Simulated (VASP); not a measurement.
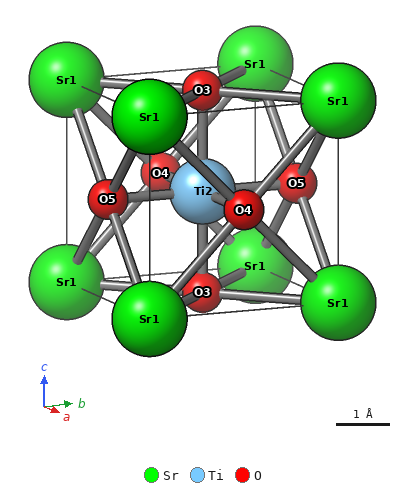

*The structure as given in the input (ball-and-stick view of the cell of the calculation, seen slightly off an axis; atoms are numbered from 1 in the order of the input).*

**Run report: SrTiO3, potential calculation (part 1 of 2)**

The run: potential calculation of SrTiO3 (Pm-3m, 5 atoms in the cell). Method and program: Kohn-Sham DFT of a periodic cell, PBE with D3(BJ), VASP PAW PBE potentials, recommended, no spin polarisation (VASP 6.6.1).

The structure was built on a prototype by a generator; it need not be a known phase. The run did not end well. It belongs to a series of runs on one base structure; here: ladder = pbe-d3bj.

### INCAR
```
ALGO     = Fast           # electronic algorithm
EDIFF    = 1E-6           # SCF threshold, eV
ENCUT    = 520            # plane-wave cutoff, eV
GGA      = PE             # functional
ISIF     = 2              # what is computed and relaxed
ISMEAR   = 0              # smearing method
IVDW     = 12             # dispersion correction
KPAR     = 2            
LASPH    = T              # aspherical terms in the spheres
LCHARG   = T              # write CHGCAR
LREAL    = F              # projectors in reciprocal space
LVHAR    = T            
LWAVE    = F              # write WAVECAR
NELM     = 100            # most SCF steps
PREC     = Accurate       # precision mode
SIGMA    = 0.02           # smearing width, eV
```

### KPOINTS
```
k-points
0
Gamma
  8 8 8
```

### POSCAR
```
SrTiO3                                  
1.0
    3.9129857595      0.0000000000     -0.0000000000
    0.0000000000      3.9129857595     -0.0000000000
   -0.0000000000      0.0000000000      3.9129857595
  Sr              Ti              O             
     1     1     3
Direct
     0.0000000000000000    0.0000000000000000    0.0000000000000000
     0.5000000000000000    0.5000000000000000    0.5000000000000000
     0.5000000000000000    0.5000000000000000    0.0000000000000000
     0.0000000000000000    0.5000000000000000    0.5000000000000000
     0.5000000000000000    0.0000000000000000    0.5000000000000000
```

Run on 2 threads of Intel Xeon (Granite Rapids), 64 GiB of memory available, shared host.

Launched with:
```bash
cat potpaw_PBE.64/Sr_sv/POTCAR potpaw_PBE.64/Ti_sv/POTCAR potpaw_PBE.64/O/POTCAR > POTCAR
mpirun -np 2 vasp_std > vasp.out
```

### OSZICAR
```
N       E                     dE             d eps       ncg     rms          rms(c)
DAV:   1     0.460540369402E+03    0.46054E+03   -0.21966E+04  1680   0.185E+03
DAV:   2    -0.117336524725E+01   -0.46171E+03   -0.45337E+03  1984   0.506E+02
DAV:   3    -0.480893183758E+02   -0.46916E+02   -0.45275E+02  2376   0.152E+02
DAV:   4    -0.503314294642E+02   -0.22421E+01   -0.22412E+01  2408   0.300E+01
DAV:   5    -0.503997218934E+02   -0.68292E-01   -0.68286E-01  2344   0.423E+00    0.264E+01
RMM:   6    -0.398580374985E+02    0.10542E+02   -0.54441E+01  2201   0.471E+01    0.120E+01
RMM:   7    -0.399436089370E+02   -0.85571E-01   -0.53249E+00  2322   0.158E+01    0.104E+01
RMM:   8    -0.400021801905E+02   -0.58571E-01   -0.17792E+00  2391   0.859E+00    0.145E+00
RMM:   9    -0.400502898226E+02   -0.48110E-01   -0.56472E-01  2706   0.411E+00    0.121E+00
RMM:  10    -0.400647921904E+02   -0.14502E-01   -0.21556E-01  2686   0.224E+00    0.788E-01
[... 80 further cycles ...]
RMM:  91    -0.400862587235E+02    0.11825E-04   -0.76577E-05  1690   0.779E-02    0.463E-02
RMM:  92    -0.400863069999E+02   -0.48276E-04   -0.65358E-04  1463   0.721E-02    0.467E-02
RMM:  93    -0.400862956263E+02    0.11374E-04   -0.68114E-05  1534   0.715E-02    0.459E-02
RMM:  94    -0.400863412179E+02   -0.45592E-04   -0.62800E-04  1211   0.686E-02    0.466E-02
RMM:  95    -0.400863332747E+02    0.79432E-05   -0.60263E-05  1539   0.710E-02    0.481E-02
RMM:  96    -0.400863761470E+02   -0.42872E-04   -0.59140E-04  1498   0.681E-02    0.474E-02
RMM:  97    -0.400863656383E+02    0.10509E-04   -0.52725E-05  1285   0.663E-02    0.472E-02
RMM:  98    -0.400864059428E+02   -0.40305E-04   -0.56307E-04  1080   0.644E-02    0.479E-02
RMM:  99    -0.400863952536E+02    0.10689E-04   -0.45001E-05  1039   0.641E-02    0.477E-02
RMM: 100    -0.400864345840E+02   -0.39330E-04   -0.54437E-04  1232   0.631E-02
   1 F= -.41405612E+02 E0= -.41405612E+02  d E =-.277137E-24
```

### Parts of OUTCAR
```
EDIFF = 1E-6
   ENCUT = 520
   GGA = PE
   ISIF = 2
   ISMEAR = 0
   IVDW = 12
   LASPH = T
   LREAL = F
   NELM = 100
   PREC = Accurate
 IVDW          = 12
 VDW_S6        =  1.00000000  s6, scaling of the dipole-dipole dispersion
 VDW_S8        =  0.78750002  s8, scaling of the dipole-quadrupole dispersion
 VDW_A1        =  0.42890000  a1, scaling of the critical radii
 VDW_A2        =  4.44070005  a2, offset of the critical radii
 VDW_RADIUS    = 50.20216178  two-body interaction cutoff (in Angstroms)
 VDW_CNRADIUS  = 21.16708996  CN, coordination number cutoff (in Angstroms)

 ion  position               nearest neighbor table
   1  0.000  0.000  0.000-   3 2.77   4 2.77   5 2.77   4 2.77   5 2.77   3 2.77   4 2.77   4 2.77
                             3 2.77   5 2.77   5 2.77   3 2.77   2 3.39   2 3.39   2 3.39   2 3.39
   2  0.500  0.500  0.500-   3 1.96   4 1.96   5 1.96   3 1.96   5 1.96   4 1.96   1 3.39   1 3.39
                             1 3.39   1 3.39   1 3.39   1 3.39   1 3.39   1 3.39
   3  0.500  0.500  0.000-   2 1.96   2 1.96   1 2.77   1 2.77   1 2.77   1 2.77
   4  0.000  0.500  0.500-   2 1.96   2 1.96   1 2.77   1 2.77   1 2.77   1 2.77
   5  0.500  0.000  0.500-   2 1.96   2 1.96   1 2.77   1 2.77   1 2.77   1 2.77

  LATTYP: Found a simple cubic cell.
 ALAT       =     3.9129857595

  Lattice vectors:

 A1 = (   3.9129857595,   0.0000000000,   0.0000000000)
 A2 = (   0.0000000000,   3.9129857595,   0.0000000000)
 A3 = (   0.0000000000,   0.0000000000,   3.9129857595)

Analysis of symmetry for initial positions (statically):
=====================================================================
 Subroutine PRICEL returns:
 Original cell was already a primitive cell.

 Routine SETGRP: Setting up the symmetry group for a
 simple cubic supercell.

 Subroutine GETGRP returns: Found 48 space group operations
 (whereof 48 operations were pure point group operations)
 out of a pool of 48 trial point group operations.

The static configuration has the point symmetry O_h .

Analysis of symmetry for dynamics (positions and initial velocities):
=====================================================================
 Subroutine PRICEL returns:
 Original cell was already a primitive cell.

 Routine SETGRP: Setting up the symmetry group for a
 simple cubic supercell.

 Subroutine GETGRP returns: Found 48 space group operations
 (whereof 48 operations were pure point group operations)
 out of a pool of 48 trial point group operations.

The dynamic configuration has the point symmetry O_h .

 Subroutine INISYM returns: Found 48 space group operations
 (whereof 48 operations are pure point group operations),
 and found     1 'primitive' translations

----------------------------------------------------------------------------------------

                                     Primitive cell

  volume of cell :      59.9135

  direct lattice vectors                    reciprocal lattice vectors
     3.912985760  0.000000000  0.000000000     0.255559325  0.000000000  0.000000000
     0.000000000  3.912985760  0.000000000     0.000000000  0.255559325  0.000000000
     0.000000000  0.000000000  3.912985760     0.000000000  0.000000000  0.255559325

  length of vectors
     3.912985760  3.912985760  3.912985760     0.255559325  0.255559325  0.255559325

  position of ions in fractional coordinates (direct lattice)
     0.000000000  0.000000000  0.000000000
     0.500000000  0.500000000  0.500000000
     0.500000000  0.500000000  0.000000000
     0.000000000  0.500000000  0.500000000
     0.500000000  0.000000000  0.500000000

  ion indices of the primitive-cell ions
   primitive index   ion index
                 1           1
                 2           2
                 3           3
                 4           4
                 5           5

----------------------------------------------------------------------------------------

 KPOINTS: k-points

Automatic generation of k-mesh.
 Grid dimensions read from file:
 generate k-points for:    8    8    8

 Generating k-lattice:

  Cartesian coordinates                     Fractional coordinates (reciprocal lattice)
     0.031944916  0.000000000  0.000000000     0.125000000  0.000000000  0.000000000
     0.000000000  0.031944916  0.000000000     0.000000000  0.125000000  0.000000000
     0.000000000  0.000000000  0.031944916     0.000000000  0.000000000  0.125000000

  Length of vectors
     0.031944916  0.031944916  0.031944916

  Shift w.r.t. Gamma in fractional coordinates (k-lattice)
     0.000000000  0.000000000  0.000000000

 Subroutine IBZKPT returns following result:
 ===========================================

 Found     35 irreducible k-points:

 Following reciprocal coordinates:
            Coordinates               Weight
  0.000000  0.000000  0.000000      1.000000
  0.125000  0.000000  0.000000      6.000000
  0.250000  0.000000  0.000000      6.000000
  0.375000  0.000000  0.000000      6.000000
  0.500000  0.000000  0.000000      3.000000
  0.125000  0.125000  0.000000     12.000000
  0.250000  0.125000  0.000000     24.000000
  0.375000  0.125000  0.000000     24.000000
  0.500000  0.125000  0.000000     12.000000
  0.250000  0.250000  0.000000     12.000000
  0.375000  0.250000  0.000000     24.000000
  0.500000  0.250000  0.000000     12.000000
  0.375000  0.375000  0.000000     12.000000
  0.500000  0.375000  0.000000     12.000000
  0.500000  0.500000  0.000000      3.000000
  0.125000  0.125000  0.125000      8.000000
  0.250000  0.125000  0.125000     24.000000
  0.375000  0.125000  0.125000     24.000000
  0.500000  0.125000  0.125000     12.000000
  0.250000  0.250000  0.125000     24.000000
  0.375000  0.250000  0.125000     48.000000
  0.500000  0.250000  0.125000     24.000000
  0.375000  0.375000  0.125000     24.000000
  0.500000  0.375000  0.125000     24.000000
 [... further k-points ...]
```

Run time: the VASP run behind this (5 atoms in its input) lasted 96 s of wall time on 2 MPI ranks of Intel Xeon 6975P-C (Granite Rapids). The machine was shared with other jobs, which can slow a run.
